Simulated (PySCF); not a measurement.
**Run report: C₂H₄OSSi, NMR shielding calculation**

System: C₂H₄OSSi.
Method: GIAO PBE0/pcSseg-1 NMR shielding, non-relativistic, gas phase (PySCF 2.14.0).

The geometry comes from this level: PBE0-D3(BJ)/def2-SVP. Figures and captions count atoms from 1; the log counts them from 0 in places.

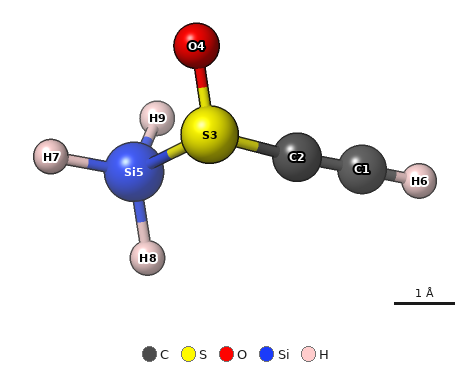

*The structure (ball-and-stick view, seen at a tilt; atoms are numbered from 1 in the order of the input).*

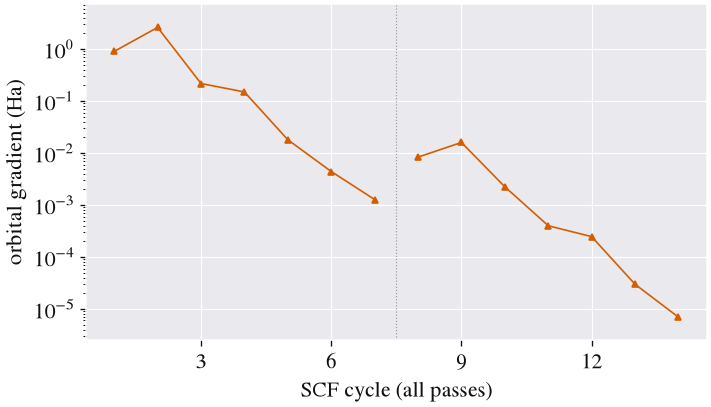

*Convergence of the self-consistent field: orbital gradient against the SCF cycle. The dotted line marks the change from a coarse to the final integration grid.*

The first 7 cycles use a coarse grid, the final grid takes over at cycle 8, and the field converges after 14 cycles in all.

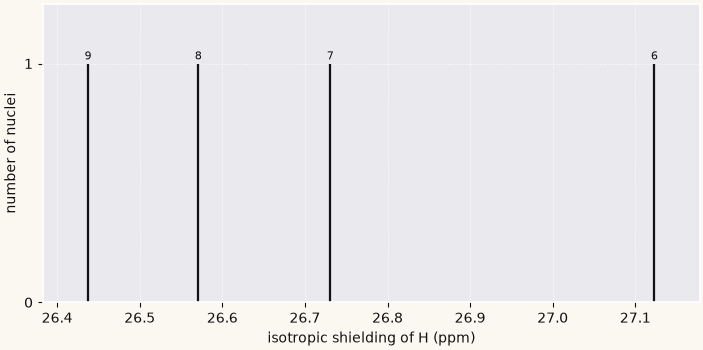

*Isotropic shieldings of the hydrogen nuclei in this fixed geometry, labelled by atom number; shielding grows to the right, so chemical shift grows to the left.*

The least shielded is H9 (26.4 ppm), the most shielded H6 (27.1 ppm).

These pictures come from the run below.

The input
```
{"job": {"kind": "nmr", "xc": "PBE0", "basis": "pcSseg-1", "pop": false}, "charge": 0, "multiplicity": 1}
C     -2.386285    -0.233384     0.138867
C     -1.335907     0.324503    -0.110985
S      0.068530     1.293198    -0.467316
O      0.423335     2.192240     0.687423
Si     1.429179    -0.471568    -0.201939
H     -3.308843    -0.742531     0.355003
H      2.790807     0.085143    -0.425513
H      1.093589    -1.523644    -1.202795
H      1.239157    -0.917964     1.202075
```

The first line tells a small driver script what to run in PySCF; the rest is the geometry in Å.

Launch command:
```bash
OMP_NUM_THREADS=1 python <driver script> task.json out
```

The program's output
```
coarse grid: 8992 points
cycle   1  E = -840.6858246233  dE =  7.480e-01  |g| = 9.030e-01  |ddm| = 3.197e+00
cycle   2  E = -839.2842989344  dE =  1.402e+00  |g| = 2.613e+00  |ddm| = 5.887e+00
cycle   3  E = -840.8389492469  dE = -1.555e+00  |g| = 2.178e-01  |ddm| = 5.161e+00
cycle   4  E = -840.8467122081  dE = -7.763e-03  |g| = 1.496e-01  |ddm| = 5.197e-01
cycle   5  E = -840.8526057562  dE = -5.894e-03  |g| = 1.802e-02  |ddm| = 2.310e-01
cycle   6  E = -840.8526952657  dE = -8.951e-05  |g| = 4.411e-03  |ddm| = 4.559e-02
cycle   7  E = -840.8527004297  dE = -5.164e-06  |g| = 1.276e-03  |ddm| = 9.386e-03
final grid: 78784 points
cycle   8  E = -840.8961373674  dE = -7.473e-06  |g| = 8.346e-03  |ddm| = 2.899e-02
cycle   9  E = -840.8960979312  dE =  3.944e-05  |g| = 1.597e-02  |ddm| = 2.870e-02
cycle  10  E = -840.8961508611  dE = -5.293e-05  |g| = 2.243e-03  |ddm| = 2.019e-02
cycle  11  E = -840.8961518781  dE = -1.017e-06  |g| = 3.994e-04  |ddm| = 2.511e-03
cycle  12  E = -840.8961519110  dE = -3.291e-08  |g| = 2.461e-04  |ddm| = 5.902e-04
cycle  13  E = -840.8961519254  dE = -1.447e-08  |g| = 2.983e-05  |ddm| = 1.979e-04
cycle  14  E = -840.8961519257  dE = -2.215e-10  |g| = 6.950e-06  |ddm| = 6.867e-05
converged SCF energy = -840.8961519257

GIAO shielding tensors (ppm)
atom      isotropic    diamagn.    paramagn.     s11        s22        s33       span
  0 C       77.902     257.375    -179.474     24.057     27.783    181.865    157.808
  1 C       98.691     279.548    -180.856     -7.380      0.952    302.501    309.882
  2 S      249.724    1048.614    -798.890     39.139     98.059    611.974    572.835
  3 O      352.089     394.316     -42.227    145.640    284.093    626.535    480.894
  4 Si     381.765     876.851    -495.086    336.982    362.647    445.665    108.683
  5 H       27.123      32.556      -5.433     23.511     24.172     33.687     10.176
  6 H       26.731      27.155      -0.424     23.794     24.791     31.606      7.812
  7 H       26.571      27.481      -0.910     23.444     24.885     31.384      7.940
  8 H       26.438      27.815      -1.378     23.576     25.492     30.245      6.669
```

Results in brief

```csv
quantity,value
outcome,converged
total energy,−840.896152 hartree
HOMO,−6.80 eV
LUMO,−1.13 eV
dipole moment,3.98 D
"isotropic shielding, C",77.9 to 98.7 ppm
"isotropic shielding, S",249.7 ppm
"isotropic shielding, O",352.1 ppm
"isotropic shielding, Si",381.8 ppm
"isotropic shielding, H",26.4 to 27.1 ppm
hardware,"1 CPU thread, shared host"
wall time,19 s
peak memory,0.56 GiB
```

Hardware used: one thread of AMD EPYC 7571. The machine was shared with other jobs.
